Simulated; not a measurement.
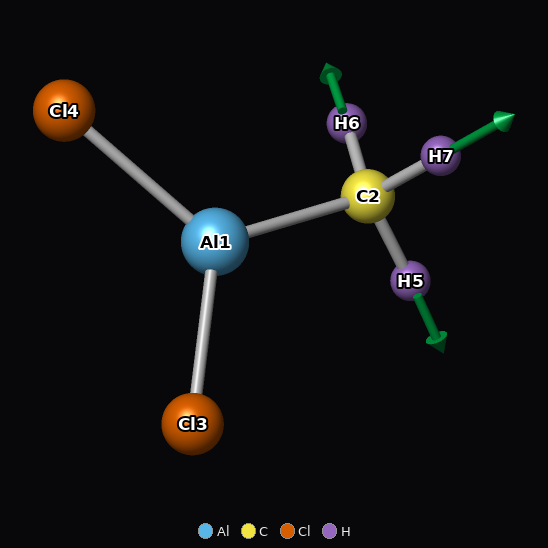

The arrows show one normal mode. Harmonic vibrations computed with RKS PBE0-D4/def2-TZVP at a stationary point of the same level. It is a saddle point of order 1.

Describe the motion.

Answer. Mostly in-phase stretching of 3 C–H bonds.

At what wavenumber does it lie?

Answer. 3049 cm⁻¹; it is mode 13 of 15 counted from the lowest.

Time and hardware: the PBE0-D4/def2-TZVP vibrational analysis behind this (7 atoms in its input) took 85 s on 8 threads of Intel Xeon at 2.5 GHz. The host was shared with other jobs. The program was a development build.
